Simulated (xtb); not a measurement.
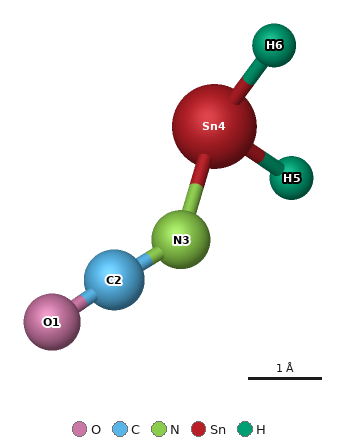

Fig. 1: The structure as given in the input (ball-and-stick view, seen at a tilt; atoms are numbered from 1 in the order of the input). Sticks mark near contacts. Bond lengths as drawn: C–N 1.20 Å, C–O 1.17 Å, H–Sn 1.72 Å and N–Sn 2.03 Å.

**Geometry relaxation of CH2NOSn (part 1 of 3)**

System: CH2NOSn, multiplicity 2.
Method: GFN2-xTB (xtb 6.7.1 later snapshot).

The geometry comes from this level: PBE0-D4/def2-TZVP.

## Output
```
* xtb version 6.7.1
   ID    Z sym.   atoms
    1    8 O      1
    2    6 C      2
    3    7 N      3
    4   50 Sn     4
    5    1 H      5, 6

           -------------------------------------------------
          |                Calculation Setup                |
           -------------------------------------------------

          program call               : xtb start.xyz --opt tight --gfn 2 -I xcontrol
          coordinate file            : start.xyz
          omp threads                :                     1

           -------------------------------------------------
          |                 G F N 2 - x T B                 |
           -------------------------------------------------

      * Hamiltonian:
        H0-scaling (s, p, d)           1.850000    2.230000    2.230000
        zeta-weighting                 0.500000
      * Dispersion:
        s8                             2.700000
        a1                             0.520000
        a2                             5.000000
        s9                             5.000000
      * Repulsion:
        kExp                           1.500000    1.000000
        rExp                           1.000000
      * Coulomb:
        alpha                          2.000000
        third order                    shell-resolved
        anisotropic                    true
        a3                             3.000000
        a5                             4.000000
        cn-shift                       1.200000
        cn-exp                         4.000000
        max-rad                        5.000000

          ...................................................
          :                      SETUP                      :
          :.................................................:
          :  # basis functions                  24          :
          :  # atomic orbitals                  23          :
          :  # shells                           11          :
          :  # electrons                        21          :
          :  max. iterations                   250          :
          :  Hamiltonian                  GFN2-xTB          :
          :  restarted?                      false          :
          :  GBSA solvation                  false          :
          :  PC potential                    false          :
          :  electronic temp.          300.0000000     K    :
          :  accuracy                    1.0000000          :
          :  -> integral cutoff          0.2500000E+02      :
          :  -> integral neglect         0.1000000E-07      :
          :  -> SCF convergence          0.1000000E-05 Eh   :
          :  -> wf. convergence          0.1000000E-03 e    :
          :  Broyden damping             0.4000000          :
          :  net charge                          0          :
          :  unpaired electrons                  1          :
          ...................................................

 iter      E             dE          RMSdq      gap      omega  full diag
   1    -11.2050797 -0.112051E+02  0.163E+01    2.20       0.0  T
   2    -11.3014630 -0.963833E-01  0.195E+01    0.51       1.0  T
   3    -12.2901485 -0.988686E+00  0.108E+01    3.70       1.0  T
   4    -12.2686443  0.215042E-01  0.923E+00    3.21       1.0  T
   5    -12.3229387 -0.542944E-01  0.362E+00    3.87       1.0  T
   6    -12.3563587 -0.334200E-01  0.345E+00    4.30       1.0  T
   7    -12.3562032  0.155538E-03  0.347E+00    4.30       1.0  T
   8    -12.3567155 -0.512374E-03  0.303E+00    4.31       1.0  T
   9    -12.3583173 -0.160179E-02  0.317E-01    4.43       1.0  T
  10    -12.3583467 -0.293781E-04  0.289E-01    4.43       1.0  T
  11    -12.3584026 -0.558527E-04  0.689E-02    4.41       1.0  T
  12    -12.3584039 -0.130391E-05  0.358E-02    4.41       1.1  T
  13    -12.3584041 -0.245140E-06  0.479E-03    4.41       8.5  T
  14    -12.3584041 -0.164283E-07  0.925E-04    4.41      44.2  T
  15    -12.3584041 -0.100438E-08  0.137E-03    4.41      29.8  T
  16    -12.3584041 -0.507031E-09  0.728E-05    4.41     560.4  T

   *** convergence criteria satisfied after 16 iterations ***

         #    Occupation            Energy/Eh            Energy/eV
      -------------------------------------------------------------
         1        2.0000           -0.8117935             -22.0900
       ...           ...                  ...                  ...
         5        2.0000           -0.5737054             -15.6113
         6        2.0000           -0.5735422             -15.6069
         7        2.0000           -0.4969835             -13.5236
         8        2.0000           -0.4684875             -12.7482
         9        2.0000           -0.4513292             -12.2813
        10        2.0000           -0.4363253             -11.8730
        11        1.0000           -0.3776833             -10.2773 (HOMO)
        12                         -0.2157282              -5.8703 (LUMO)
        13                         -0.1996572              -5.4329
        14                         -0.1800204              -4.8986
        15                         -0.1706513              -4.6437
        16                         -0.1428671              -3.8876
       ...                                ...                  ...
        23                          1.2415775              33.7850
      -------------------------------------------------------------
                  HL-Gap            0.1619551 Eh            4.4070 eV
             Fermi-level           -0.3518550 Eh           -9.5745 eV

 SCC (total)                   0 d,  0 h,  0 min,  0.003 sec
 SCC setup                      ...        0 min,  0.000 sec (  1.662%)
 Dispersion                     ...        0 min,  0.000 sec (  0.793%)
 classical contributions        ...        0 min,  0.000 sec (  0.555%)
 integral evaluation            ...        0 min,  0.000 sec ( 11.792%)
 iterations                     ...        0 min,  0.002 sec ( 65.199%)
 molecular gradient             ...        0 min,  0.001 sec ( 18.102%)
 printout                       ...        0 min,  0.000 sec (  1.577%)

         :::::::::::::::::::::::::::::::::::::::::::::::::::::
         ::                     SUMMARY                     ::
         :::::::::::::::::::::::::::::::::::::::::::::::::::::
         :: total energy             -12.230329905978 Eh    ::
         :: gradient norm              0.045463100988 Eh/a0 ::
         :: HOMO-LUMO gap              4.407022759850 eV    ::
         ::.................................................::
         :: SCC energy               -12.358404247804 Eh    ::
         :: -> isotropic ES            0.026220887761 Eh    ::
         :: -> anisotropic ES          0.003632167817 Eh    ::
         :: -> anisotropic XC          0.004476594011 Eh    ::
         :: -> dispersion             -0.003202124727 Eh    ::
         :: repulsion energy           0.128074341826 Eh    ::
         :: add. restraining           0.000000000000 Eh    ::
         :: total charge               0.000000000000 e     ::
         :::::::::::::::::::::::::::::::::::::::::::::::::::::

      -----------------------------------------------------------
     |                   =====================                   |
     |                        A N C O P T                        |
     |                   =====================                   |
     |               Approximate Normal Coordinate               |
     |                Rational Function Optimizer                |
      -----------------------------------------------------------

          ...................................................
          :                      SETUP                      :
          :.................................................:
          :   optimization level             tight          :
          :   max. optcycles                   200          :
          :   ANC micro-cycles                  20          :
          :   degrees of freedom                12          :
          :.................................................:
          :   RF solver                   davidson          :
          :   write xtbopt.log                true          :
          :   linear?                        false          :
          :   energy convergence         0.1000000E-05 Eh   :
          :   grad. convergence          0.8000000E-03 Eh/α :
          :   maximum RF displ.          1.0000000          :
          :   Hlow (freq-cutoff)         0.1000000E-01      :
          :   Hmax (freq-cutoff)         5.0000000          :
          :   S6 in model hess.         20.0000000          :
          ...................................................

generating ANC from exact Hessian ...
Using Lindh-Hessian (1995)
 Shifting diagonal of input Hessian by    9.7785183353205594E-003
 Lowest  eigenvalues of input Hessian
    0.000000    0.000000    0.000000    0.000000    0.000000    0.000000
    0.010000    0.011588    0.011688    0.012214    0.016190    0.037888
    0.132246    0.194724    0.246238    1.033215    1.100394    2.990060
 Highest eigenvalues
    0.132246    0.194724    0.246238    1.033215    1.100394    2.990060

........................................................................
.............................. CYCLE    1 ..............................
........................................................................

 iter      E             dE          RMSdq      gap      omega  full diag
   1    -12.3584041 -0.123584E+02  0.511E-05    4.41       0.0  T
   2    -12.3584041 -0.557776E-12  0.488E-05    4.41     836.7  T
   3    -12.3584041 -0.415668E-12  0.220E-05    4.41    1857.3  T
     SCC iter.                  ...        0 min,  0.000 sec
     gradient                   ...        0 min,  0.000 sec
 * total energy  :   -12.2303299 Eh     change       -0.9059420E-13 Eh
   gradient norm :     0.0454632 Eh/α   predicted     0.0000000E+00 (-100.00%)
   displ. norm   :     0.5712658 α      lambda       -0.1432885E-01
   maximum displ.:     0.4218783 α      in ANC's #4, #3, #7, ...

........................................................................
.............................. CYCLE    2 ..............................
........................................................................

 iter      E             dE          RMSdq      gap      omega  full diag
   1    -12.3648489 -0.123648E+02  0.452E+00    4.94       0.0  T
   2    -12.3657732 -0.924230E-03  0.257E+00    4.80       1.0  T
   3    -12.3652682  0.504911E-03  0.523E-01    4.80       1.0  T
   4    -12.3658498 -0.581522E-03  0.226E-01    4.80       1.0  T
   5    -12.3659108 -0.610134E-04  0.670E-02    4.80       1.0  T
   6    -12.3659132 -0.241906E-05  0.420E-02    4.80       1.0  T
   7    -12.3659133 -0.149293E-06  0.412E-02    4.79       1.0  T
   8    -12.3659146 -0.120760E-05  0.207E-02    4.79       2.0  T
   9    -12.3659149 -0.301412E-06  0.176E-03    4.79      23.3  T
  10    -12.3659149  0.516625E-09  0.108E-03    4.79      37.7  T
  11    -12.3659149 -0.105998E-08  0.111E-04    4.79     367.8  T
  12    -12.3659149 -0.837730E-11  0.595E-05    4.79     686.4  T
     SCC iter.                  ...        0 min,  0.001 sec
     gradient                   ...        0 min,  0.000 sec
 * total energy  :   -12.2359034 Eh     change       -0.5573504E-02 Eh
   gradient norm :     0.0119535 Eh/α   predicted    -0.9502490E-02 (  70.49%)
   displ. norm   :     0.2438032 α      lambda       -0.1733602E-02
   maximum displ.:     0.1883405 α      in ANC's #3, #6, #1, ...

........................................................................
.............................. CYCLE    3 ..............................
........................................................................

 iter      E             dE          RMSdq      gap      omega  full diag
   1    -12.3661780 -0.123662E+02  0.202E+00    4.67       0.0  T
   2    -12.3662220 -0.439385E-04  0.123E+00    4.68       1.0  T
   3    -12.3659870  0.234956E-03  0.308E-01    4.69       1.0  T
   4    -12.3662464 -0.259337E-03  0.687E-02    4.68       1.0  T
   5    -12.3662478 -0.142486E-05  0.395E-02    4.68       1.0  T
   6    -12.3662485 -0.750504E-06  0.183E-02    4.68       2.2  T
   7    -12.3662488 -0.237882E-06  0.357E-03    4.68      11.4  T
   8    -12.3662488 -0.673392E-08  0.243E-03    4.68      16.8  T
   9    -12.3662488 -0.429602E-08  0.271E-04    4.68     150.5  T
  10    -12.3662488 -0.565539E-10  0.104E-04    4.68     391.8  T
     SCC iter.                  ...        0 min,  0.001 sec
     gradient                   ...        0 min,  0.000 sec
 * total energy  :   -12.2363309 Eh     change       -0.4275128E-03 Eh
   gradient norm :     0.0148012 Eh/α   predicted    -0.9183261E-03 ( 114.81%)
   displ. norm   :     0.5096532 α      lambda       -0.4192102E-02
   maximum displ.:     0.2998544 α      in ANC's #6, #3, #2, ...

........................................................................
.............................. CYCLE    4 ..............................
........................................................................

 iter      E             dE          RMSdq      gap      omega  full diag
   1    -12.3633859 -0.123634E+02  0.439E+00    4.34       0.0  T
   2    -12.3635834 -0.197526E-03  0.275E+00    4.33       1.0  T
   3    -12.3626673  0.916112E-03  0.609E-01    4.39       1.0  T
   4    -12.3636846 -0.101737E-02  0.151E-01    4.33       1.0  T
   5    -12.3636942 -0.951030E-05  0.697E-02    4.33       1.0  T
   6    -12.3636956 -0.146918E-05  0.374E-02    4.33       1.1  T
   7    -12.3636969 -0.126212E-05  0.109E-02    4.33       3.7  T
   8    -12.3636969 -0.533596E-07  0.646E-03    4.33       6.3  T
   9    -12.3636970 -0.236672E-07  0.751E-04    4.33      54.4  T
  10    -12.3636970 -0.630120E-09  0.254E-04    4.33     160.7  T
     SCC iter.                  ...        0 min,  0.001 sec
     gradient                   ...        0 min,  0.000 sec
 * total energy  :   -12.2348529 Eh     change        0.1478071E-02 Eh
   gradient norm :     0.0248643 Eh/α   predicted    -0.2640498E-02 (-278.64%)
   displ. norm   :     0.2530712 α      lambda       -0.4171080E-02
   maximum displ.:     0.1255044 α      in ANC's #2, #3, #5, ...

........................................................................
.............................. CYCLE    5 ..............................
........................................................................
```

Time and hardware: the xtb run behind this (6 atoms in its input) took 0.04 s on one thread of Arm Neoverse V2. Command: `xtb start.xyz --opt tight --gfn 2 -I xcontrol > out.txt 2> xtb.err`. The host was shared, so the time is rough.
